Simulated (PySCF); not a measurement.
Excited-state calculation, with input and output: GePH5

- system: GePH5, SMILES [PH2][GeH3]
- method: TDDFT WP04/pcSseg-1, vertical, gas phase, core orbitals frozen in the response (PySCF 2.14.0)

The geometry comes from this level: GFN2-xTB. It belongs to a series of runs on one base structure; here: WP04/pcSseg-1; 3 states.

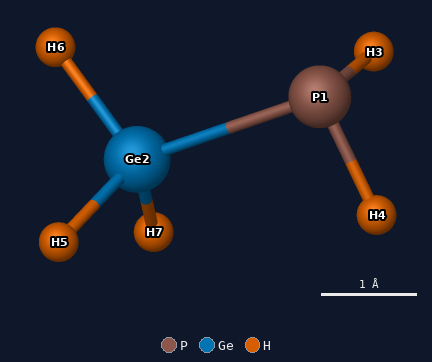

**Figure 1.** The structure (ball-and-stick view, seen at a tilt; atoms are numbered from 1 in the order of the input). Sticks mark near contacts. Bond lengths as drawn: Ge–H 1.50 Å, Ge–P 2.29 Å and H–P 1.39 Å.

### Input
```
{"job": {"kind": "uv", "xc": "WP04", "basis": "pcSseg-1", "nstates": 3, "ntriplets": 5, "tda": false}, "charge": 0, "multiplicity": 1}
P      1.279911    -0.123744     0.868894
Ge    -0.772859     0.173963    -0.092188
H      1.941725     0.539942    -0.156318
H      1.466905    -1.361832     0.267351
H     -1.806270    -0.679488     0.577788
H     -1.239447     1.588763     0.067689
H     -0.866632    -0.132699    -1.560293
```

The first line tells a small driver script what to run in PySCF; the rest is the geometry in Å.

Launch command:
```bash
OMP_NUM_THREADS=1 python <driver script> task.json out
```

### What the program printed
```
coarse grid: 26192 points
cycle   1  E = -2436.0936894319  dE = -7.288e-01  |g| = 3.882e-01  |ddm| = 2.385e+00
cycle   2  E = -2436.0929115184  dE =  7.779e-04  |g| = 3.189e-01  |ddm| = 6.568e-01
cycle   3  E = -2436.1068860955  dE = -1.397e-02  |g| = 8.435e-02  |ddm| = 3.970e-01
cycle   4  E = -2436.1080336069  dE = -1.148e-03  |g| = 1.320e-02  |ddm| = 8.513e-02
cycle   5  E = -2436.1080580294  dE = -2.442e-05  |g| = 2.464e-03  |ddm| = 1.582e-02
cycle   6  E = -2436.1080601635  dE = -2.134e-06  |g| = 4.473e-04  |ddm| = 4.272e-03
final grid: 51824 points
cycle   7  E = -2436.1080778764  dE =  2.220e-09  |g| = 5.123e-04  |ddm| = 1.624e-03
cycle   8  E = -2436.1080778418  dE =  3.455e-08  |g| = 6.196e-04  |ddm| = 1.781e-03
cycle   9  E = -2436.1080779735  dE = -1.316e-07  |g| = 6.578e-05  |ddm| = 9.635e-04
cycle  10  E = -2436.1080779739  dE = -3.984e-10  |g| = 8.839e-06  |ddm| = 4.032e-05
```

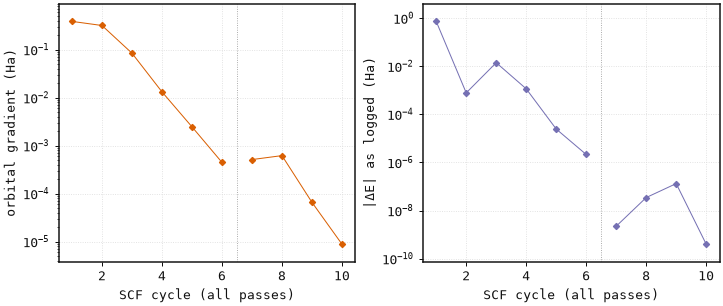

**Figure 2.** Convergence of the self-consistent field: orbital gradient and size of the energy change against the SCF cycle. The dotted line marks the change from a coarse to the final integration grid. The first 6 cycles use a coarse grid, the final grid takes over at cycle 7, and the field converges after 10 cycles in all.

```
converged SCF energy = -2436.1080779739

Static polarisability (au): isotropic 51.725, principal 44.283 45.562 65.329

Singlet excitations
state   eV       nm        f      main configurations
  1   7.0945    174.8   0.01742   H->L+1 0.96
  2   7.1269    174.0   0.25900   H->L 0.87
  3   7.5202    164.9   0.01842   H->L+2 0.97

Triplet excitations (Tamm-Dancoff, eV): 5.6559 6.1293 7.0676 7.4305 7.6921
```

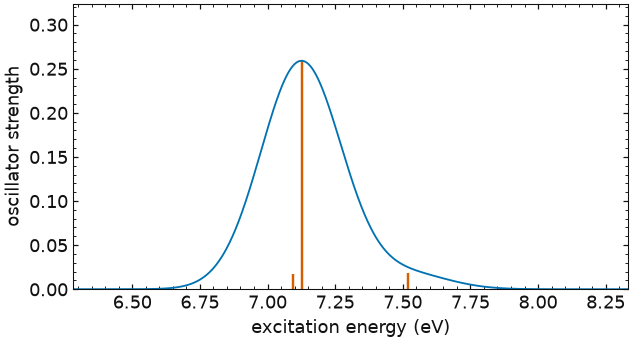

**Figure 3.** Computed excitations as sticks (degenerate states added up, dark ones marked on the axis), with a Gaussian envelope of 0.35 eV full width at half maximum, scaled to the tallest. Of the 3 states the lowest lies at 7.09 eV (f = 0.017); the strongest line is at 7.13 eV, or 174 nm (f = 0.259).

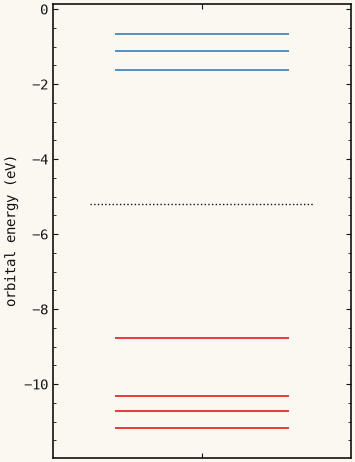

**Figure 4.** Orbital energies near the frontier; the dotted line parts filled from empty levels, and levels within 0.02 eV of each other stand side by side. Highest filled −8.77 eV, lowest empty −1.61 eV, 7.16 eV apart.

### Key numbers

- outcome: converged
- total energy: −2436.108078 hartree
- HOMO: −8.77 eV
- LUMO: −1.62 eV
- dipole moment: 0.70 D
- mean polarisability: 51.72 a.u.
- lowest singlet excitation: 7.09 eV
- hardware: 1 CPU thread, shared host
- wall time: 3 s
- peak memory: 0.46 GiB

### Notes

Settings chosen away from the usual ones: WP04/pcSseg-1; 3 states. Spin–orbit coupling is left out, which matters for the heavy atoms.

Hardware: one thread of Intel Xeon Platinum 8488C. The machine was shared with other jobs.
